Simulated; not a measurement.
# SiPH4 (SMILES [SiH2]P): methods side by side

The species is SiPH4 (6 atoms), meant as a doublet with charge 0. SMILES: `[SiH2]P`. The coordinates come from a GFN2-xTB relaxation. This is one conformer, not always the lowest.

```xyz
6

Si    0.1270   -0.9861   -0.1047
P    -0.3387    1.1700    0.1422
H    -0.3006   -1.7247    1.0879
H    -0.5793   -1.5143   -1.2763
H     0.4347    1.6172   -0.9153
H     0.6569    1.4380    1.0661
```

Quantity: the energy change with the Si1–H3 bond stretched from 1.467 to 1.833 Å, in eV. The values are calculated.

```tsv
level	kind	program	value (eV)	less FCI/STO-3G	CPU time (all runs)
UBLYP/STO-3G	GGA	unnamed code	0.95	-0.13	2.9 s
U-r2SCAN/STO-3G	meta-GGA	unnamed code	1.09	+0.01	6.8 s
UB3LYP/STO-3G	global hybrid	unnamed code	1.08	0.00	3.1 s
UPBE0/STO-3G	global hybrid	unnamed code	1.14	+0.06	3.1 s
UBCCD(T)/STO-3G	coupled cluster or CI	unnamed code	1.08	0.00	0.5 s
UCCSD(T)/STO-3G	coupled cluster or CI	unnamed code	1.08	0.00	0.44 s
UCCSDT(Q)/STO-3G	coupled cluster or CI	unnamed code	1.08	0.00	1.6 s
UCCSDT/STO-3G	coupled cluster or CI	unnamed code	1.08	0.00	1.3 s
FCI/STO-3G	exact in the basis	unnamed code	1.08	0.00	6.9 s
```

FCI/STO-3G is exact within its basis and frozen core, so for wave-function methods in that basis the difference is their error; functionals converge differently with the basis, so for them it is only a difference. The first shape isn't each level's own minimum. The values span 0.95 to 1.14 eV. All rows use very small basis sets, so even the best lies far from the true value. Times are those of the runs behind each value, whatever else they computed, on shared processors: orders of magnitude only.

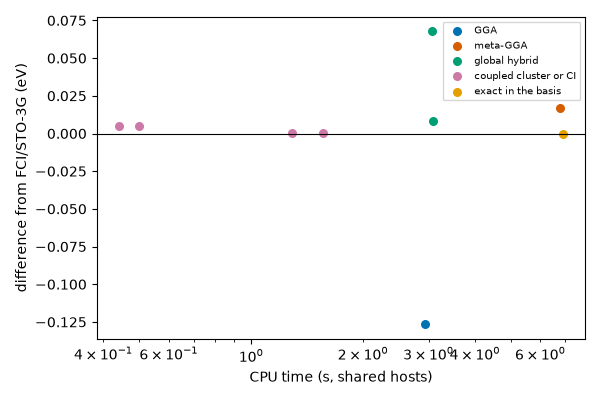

Difference from FCI/STO-3G against processor time, one point a level.

Hardware for the timed runs behind this: one thread of AMD EPYC 9R14 (Zen 4). The hosts were shared, and the program was a development build.
